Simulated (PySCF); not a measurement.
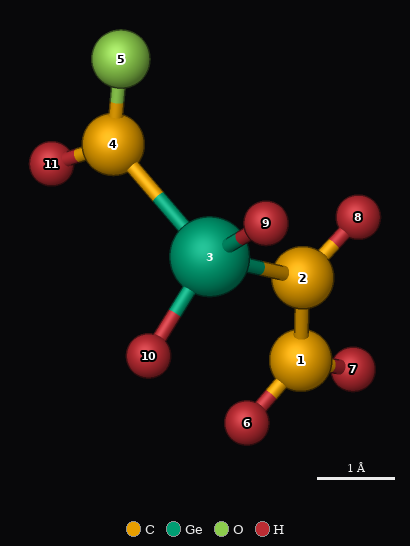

The structure (ball-and-stick view, seen at an oblique angle; atoms are numbered from 1 in the order of the input). Sticks mark near contacts. Bond lengths as drawn: C–C 1.34 Å, C–Ge 1.94 to 2.01 Å, C–H 1.10 to 1.13 Å, C–O 1.20 Å and Ge–H 1.54 Å.

Core-level calculation, with input and output: C3H6GeO

- system: C3H6GeO
- method: delta-SCF UKS HF, pcX-2 on the ionised atom, pcseg-1 elsewhere, spin-free X2C (PySCF 2.14.0)

The run did not end well. Figures and captions count atoms from 1; the log counts them from 0 in places.

Input:
```
{"job": {"kind": "xps", "xc": "HF"}, "charge": 0, "multiplicity": 1}
C     -1.894571    -0.263867     0.907597
C     -1.172596    -0.054640    -0.197280
Ge     0.643972    -0.693517    -0.421796
C      1.863725     0.897591    -0.372176
O      2.358482     1.366241    -1.361309
H     -1.507023    -0.841533     1.754169
H     -2.912091     0.128638     1.016995
H     -1.610911     0.529992    -1.015683
H      0.839807    -1.391929    -1.776080
H      0.981401    -1.626535     0.758932
H      2.050445     1.367918     0.635151
```

The first line tells a small driver script what to run in PySCF; the rest is the geometry in Å.

Hardware: 1 CPU thread, shared host.

Command:
```bash
OMP_NUM_THREADS=1 python <driver script> task.json out
```

The program's output:
```
ground state, core basis on atom 0 (C), 144 functions
  cycle   1  E = -2284.14897207  |g| = 7.01e-01
  cycle   2  E = -2284.22033734  |g| = 5.78e-01
  cycle   3  E = -2284.28280711  |g| = 6.75e-02
  cycle   4  E = -2284.28510782  |g| = 2.15e-02
  cycle   5  E = -2284.28534443  |g| = 8.88e-03
  cycle   6  E = -2284.28540402  |g| = 3.58e-03
  cycle   7  E = -2284.28541209  |g| = 8.47e-04
  cycle   8  E = -2284.28541252  |g| = 1.82e-04
  E(ground) = -2284.28541252 Eh
hole in C 1s of atom 0
  cycle   1  E = -2273.02420149  |g| = 1.49e+00
  cycle   2  E = -2273.34091405  |g| = 8.73e-01
[... 10 cycles left out ...]
  E(ion) = -2273.60835169 Eh   <S^2> = 0.9368   hole on atom = 1.000   binding energy = 290.538 eV
ground state, core basis on atom 1 (C), 144 functions
[... 4 cycles left out ...]
  E(ground) = -2284.28842987 Eh
hole in C 1s of atom 1
[... 12 cycles left out ...]
  E(ion) = -2273.62778247 Eh   <S^2> = 0.9849   hole on atom = 1.000   binding energy = 290.091 eV
ground state, core basis on atom 3 (C), 144 functions
[... 5 cycles left out ...]
  E(ground) = -2284.29314222 Eh
hole in C 1s of atom 3
[... 50 cycles left out ...]
hole again with damping 0.5
[... 80 cycles left out ...]
hole again, all orbitals by overlap
[... 80 cycles left out ...]
  E(ion) = -2273.50772809 Eh   <S^2> = 1.0235   hole on atom = 1.000   binding energy = 293.486 eV
ground state, core basis on atom 4 (O), 144 functions
[... 4 cycles left out ...]
  cycle   5  E = -2284.31545311  |g| = 2.08e-04
  E(ground) = -2284.31545311 Eh
hole in O 1s of atom 4
  cycle   1  E = -2263.72998430  |g| = 2.19e+00
  cycle   2  E = -2264.24062249  |g| = 1.22e+00
  cycle   3  E = -2264.56051949  |g| = 1.17e-01
  cycle   4  E = -2264.56605134  |g| = 3.19e-02
  cycle   5  E = -2264.56685075  |g| = 1.56e-02
  cycle   6  E = -2264.56720235  |g| = 5.35e-03
  cycle   7  E = -2264.56724714  |g| = 2.81e-03
  cycle   8  E = -2264.56725972  |g| = 1.49e-03
  cycle   9  E = -2264.56726409  |g| = 4.63e-04
  E(ion) = -2264.56726409 Eh   <S^2> = 0.7748   hole on atom = 1.000   binding energy = 537.376 eV
```

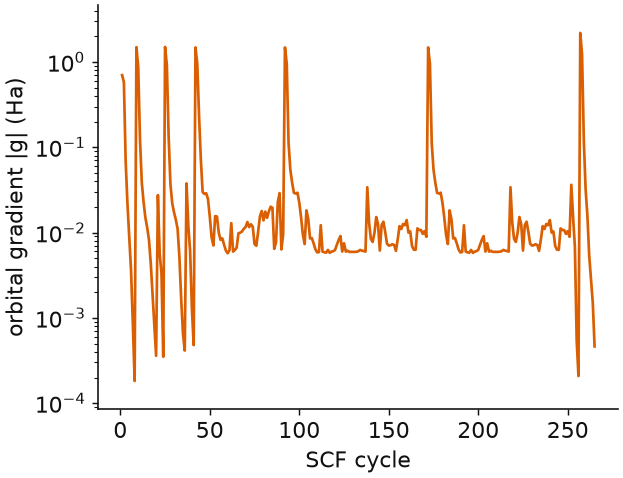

Convergence of the self-consistent field: orbital gradient |g| against the SCF cycle. All cycles printed in the log are drawn one after another.

Outcome:

| quantity | value |
| --- | --- |
| outcome | not converged |
| wall time | 78 s |
| peak memory | 0.48 GiB |

Diagnosis:

The run did not converge. At least one of its steps failed, so the values that rest on that step are not results. The core-hole state is spin-contaminated. Checks after the run noted: C1s on atom 3: valence filled by overlap, may be an excited ion; C1s on atom 3: not converged or hole moved.

Hardware used: one thread of Arm Neoverse V1. The machine was shared with other jobs.
